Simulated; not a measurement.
**SnPb$_{3}$O$_{4}$: a changed input and its effect**

System: SnPb$_{3}$O$_{4}$ (I4mm, 8 atoms in the cell).
Method of run 1: DFT PBE, scalar-relativistic, plane waves, PAW, no spin polarisation.

The structure was made by a generator, so it may or may not be a known phase. Text and figures count atoms from 1; the logs count them from 0 in places.

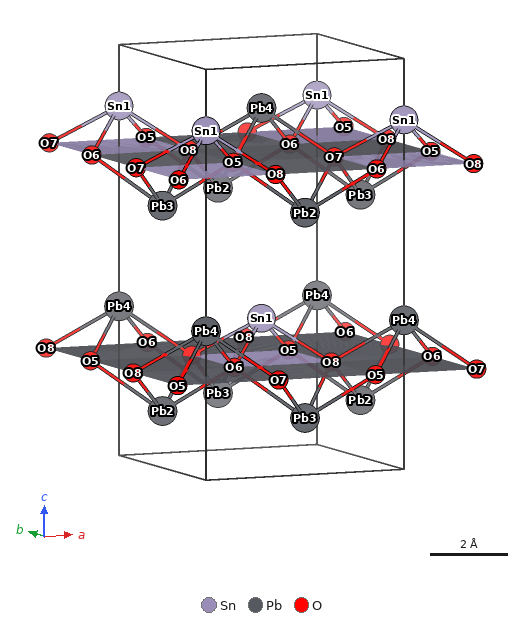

Fig. 1: The structure as given in the input (polyhedral view of the cell 2 times as large as that of the calculation, set on its symmetry axes, seen slightly off an axis; polyhedra are completed across the faces of the cell; atoms are numbered from 1 in the order of the input).

**The input, run 1**
```yaml
crystal:
  lattice:
    - [-2.8305158839, 2.8305158839, 5.4196776375]
    - [2.8305158839, -2.8305158839, 5.4196776375]
    - [2.8305158839, 2.8305158839, -5.4196776375]
  atoms:
    - { symbol: Sn, position: [0.8505703064, 0.8505703064, 0.0] }
    - { symbol: Pb, position: [0.6381622794, 0.1381622794, 0.5] }
    - { symbol: Pb, position: [0.1381622794, 0.6381622794, 0.5] }
    - { symbol: Pb, position: [0.3627137093, 0.3627137093, 0.0] }
    - { symbol: O, position: [0.9971774937, 0.9971774937, 0.4891592746] }
    - { symbol: O, position: [0.5080182191, 0.5080182191, 0.5108407254] }
    - { symbol: O, position: [0.9971774937, 0.5080182191, 0.0] }
    - { symbol: O, position: [0.5080182191, 0.9971774937, 0.0] }
basis:
  ecutwfc: 420
kpoints:
  mp_grid: { grid: [8, 8, 8] }
  band_path: { path: [VBM, CBM], npoints: 2 }
hamiltonian:
  xc: pbe
scf:
  occupations: { method: gaussian, width: 0.02 }
output:
  forces: false
  stress: false
  eigenvalues: true
checkpoint:
  read: start.run
  write: ck
  compress: false
  write_wavefunctions: false
  write_every: 100000
```

Launched with:
```bash
dft run input.yaml --threads 1 --pin off --max-ram 2560MiB --backend cpu --events-out ev --progress --plain --runs-dir out
```

Hardware: 1 thread of Intel Xeon (Granite Rapids), 192 GiB of memory available, shared host.

**Output, shortened to warnings, some set-up lines, iterations and results (run 1)**
```
Warning: checkpoint.read: basis.xc_grid differs: saved 2, current 1 (points along each axis for each point of the dense box; where the key is left out runs that use forces, runs that use the stress, dielectric runs by a finite field, finite-displacement phonons, runs of phonons.displacement_patterns under a GGA or a meta-GGA, phonons by method: dfpt, dielectric runs by the response, runs on …
Basis set: ecut = 420 eV, 3411 PW (Γ)
Symmetry: 8 space group operations
k-points: 59 of 512 (time reversal used)
Initial density: read from a saved state, or passed on in memory by an earlier SCF of this step, an earlier step, the calling program or the single point that the run made first
[...]
SCF iter   1: F=—  HF=-44012.497870 eV  |F-HF|=—  |Δ(HF+E_count)|=         —  Δρ=4.43e-6  dr2=4.42e-8  ethr=1.54e-7  ⟨swp⟩=3.5  Hψ=21053  notcnv=0
SCF iter   2: F=—  HF=-44012.497779 eV  |F-HF|=—  |Δ(HF+E_count)|=   9.11e-5  Δρ=3.16e-6  dr2=2.49e-8  ethr=5.52e-11  ⟨swp⟩=7.4  Hψ=10907  notcnv=0
SCF iter   3: F=-44012.497779 eV  HF=-44012.497779 eV  |F-HF|=3.56e-8  |Δ(HF+E_count)|=   6.21e-8  Δρ=4.93e-6  dr2=4.29e-8  ethr=3.11e-11  ⟨swp⟩=1.0  Hψ=8260  notcnv=0
SCF 1 converged in 3 iterations: F = -44012.497779 eV  dr2 = 4.29e-8
NSCF: frozen V_eff on 30 k-points
NSCF: frozen V_eff on 30 k-points
NSCF: frozen V_eff on 30 k-points
NSCF: frozen V_eff on 3 k-points
NSCF: frozen V_eff on 6 k-points
NSCF: frozen V_eff on 6 k-points
NSCF: frozen V_eff on 5 k-points
NSCF: frozen V_eff on 9 k-points
NSCF: frozen V_eff on 6 k-points
NSCF: frozen V_eff on 3 k-points
SCF converged after 3 iterations
Free energy (F): -44012.497779 eV
Harris-Foulkes:  -44012.497779 eV  (|F-HF|=3.56e-8)
Internal energy: -44012.497779 eV  (E = F + TS)
E sigma→0 (E₀):  -44012.497779 eV
Fermi energy:    8.069987 eV
--- Per-component energies (eV) ---
  E_band       = -359.125006
  E_kinetic    = 1748.401980
  E_local      = -6837.719236  (includes V_loc(G=0)·N_el)
  E_nonlocal   = 1212.844788
  E_hartree    = 2943.992069
  E_xc         = -1337.893425
  E_vxc        = -867.045919  (∫ρ·V_xc dr)
  E_paw        = -35986.516794  (= ΣΔE_a)
  E_vpaw       = -1503.611915  (= ΣTr[D̂ρ^β])
  E_aug_tail   = 0.009708  (compensation charges beyond the density's cutoff)
  E_ewald      = -5755.616869
  E_smearing   = -0.000000  (= −TS)
  E_closure    = -0.000000  (closes the sum)
  Σ components = -44012.497779   (vs F -44012.497779, Δ=0.00e0)
```

The input of run 2 differs as follows (lines with − go, lines with + come):
```diff
-  ecutwfc: 420
+  ecutwfc: 500
-  xc: pbe
+  xc: r2scan
```

Predict how the results change.

The total energies belong to different methods, so their difference says nothing on which is more stable or more accurate. The gap on the mesh goes from 1.33 to 1.61 eV. The functional changes from PBE to r2SCAN. The plane waves at Γ go from 3411 to 4395. On the same kind of shared host run 2 took about 1.6 times as long.

**Output, shortened to warnings, some set-up lines, iterations and results (run 2)**
```
Basis set: ecut = 500 eV, 4395 PW (Γ), exchange–correlation on 200×200×200 points (64 copies of the dense FFT grid, shifted against one another)
Symmetry: 8 space group operations
k-points: 59 of 512 (time reversal used)
Initial density: read from a saved state, or passed on in memory by an earlier SCF of this step, an earlier step, the calling program or the single point that the run made first
[...]
SCF iter   1: F=—  HF=-44075.378402 eV  |F-HF|=—  |Δ(HF+E_count)|=         —  Δρ=3.21e-6  dr2=2.02e-8  dr2_τ=1.04e-9  ethr=1.10e-7  ⟨swp⟩=3.9  Hψ=21326  notcnv=0
SCF iter   2: F=-44075.378402 eV  HF=-44075.378402 eV  |F-HF|=6.29e-9  |Δ(HF+E_count)|=   5.49e-8  Δρ=2.61e-6  dr2=1.04e-8  dr2_τ=2.07e-9  ethr=2.53e-11  ⟨swp⟩=7.5  Hψ=10640  …
SCF 1 converged in 2 iterations: F = -44075.378402 eV  dr2 = 1.04e-8
NSCF: frozen V_eff on 30 k-points
NSCF: frozen V_eff on 30 k-points
NSCF: frozen V_eff on 30 k-points
NSCF: frozen V_eff on 3 k-points
NSCF: frozen V_eff on 6 k-points
NSCF: frozen V_eff on 6 k-points
NSCF: frozen V_eff on 6 k-points
NSCF: frozen V_eff on 3 k-points
NSCF: frozen V_eff on 3 k-points
SCF converged after 2 iterations
Free energy (F): -44075.378402 eV
Harris-Foulkes:  -44075.378402 eV  (|F-HF|=6.29e-9)
Internal energy: -44075.378402 eV  (E = F + TS)
E sigma→0 (E₀):  -44075.378402 eV
Fermi energy:    7.998937 eV
--- Per-component energies (eV) ---
  E_band       = -414.425594
  E_kinetic    = 1749.782283
  E_local      = -6846.893455  (includes V_loc(G=0)·N_el)
  E_nonlocal   = 1212.961802
  E_hartree    = 2953.233456
  E_xc         = -1289.794278
  E_vxc        = -957.662656  (∫ρ·V_xc dr)
  E_paw        = -36102.559457  (= ΣΔE_a)
  E_vpaw       = -1544.404603  (= ΣTr[D̂ρ^β])
  E_aug_tail   = 0.004053  (compensation charges beyond the density's cutoff)
  E_vtau       = 65.324748  (kinetic-family band-sum trace: ∫τ·v_τ [+ j·A + Jᵃ·Aᵃ] dr)
  E_ewald      = -5755.616869
  E_core_change = 3.504063  (= ΣΔE_core)
  E_smearing   = -0.000000  (= −TS)
  E_closure    = 0.000000  (closes the sum)
  Σ components = -44075.378402   (vs F -44075.378402, Δ=0.00e0)
```

**The two runs side by side**

| quantity | run 1 | run 2 |
| --- | --- | --- |
| outcome | converged | converged |
| free energy per atom (eV) | −5501.5622 | −5509.4223 |
| gap on the mesh (eV) | 1.33 | 1.61 |
| irreducible k-points | 59 | 59 |
| plane waves at Γ | 3411 | 4395 |
| wall time (shared host) | 39 s | 61 s |

For both runs: Spin–orbit coupling is left out, which matters for Pb.
